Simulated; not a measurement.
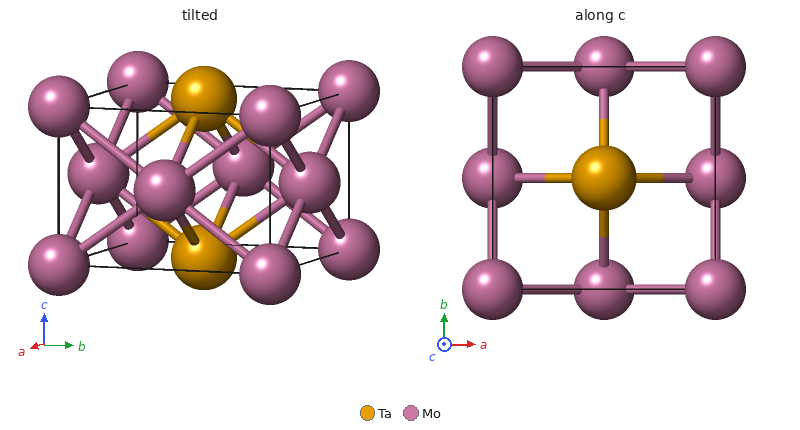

The image is a ball-and-stick drawing of a crystal, viewed slightly off an axis and along the c axis. The edges of the conventional unit cell are marked.

TaMo3, space group P4/mmm (No. 123), a = 4.518 Å, b = 4.518 Å, c = 3.196 Å, α = 90.00°, β = 90.00°, γ = 90.00°. The structure was taken from a structure type filled with these elements by a generator (whether the compound takes this form wasn't checked). Earlier steps of the study may have refined or changed the cell and positions. It was run through an electronic-structure code as a DFT input.

This one geometry was computed with an electronic-structure code (DFT, plane waves, PAW) at three levels of theory: LDA, r2SCAN and PBE.

Which level gives the highest pressure at this volume, and what does that say about its equilibrium volume?

Highest: PBE (0.0 GPa), which points to the largest equilibrium volume. Lowest, with the smallest volume: LDA (-12.4 GPa). Levels within 0.5 GPa of each other can't be told apart.

How does the band gap change with the level of theory?

All levels give a metal.

Collect the results in a table.

| level | cutoff (eV) | k-mesh of the run's cell | gap (eV) | pressure (GPa) |
| --- | --- | --- | --- | --- |
| LDA | 420 | 10×10×14 | metal | -12.4 |
| r2SCAN | 500 | 10×10×14 | metal | -2.8 |
| PBE | 420 | 10×10×14 | metal | 0.0 |

Gaps are taken on the k-mesh, the band path or extra points of each run.

Wall times with 4 atoms in the input: LDA single point, 65 s; PBE single point, 69 s; r2SCAN single point, 1.7 min. They ran on one thread of Intel Xeon at 2.7 GHz. Launch command: `dft run input.yaml --threads 1 --pin off --max-ram 2560MiB --backend cpu --events-out ev --progress --plain --runs-dir out`. Each time covers all that its run computed. The hosts were shared, so the times are rough. The program was a development build.
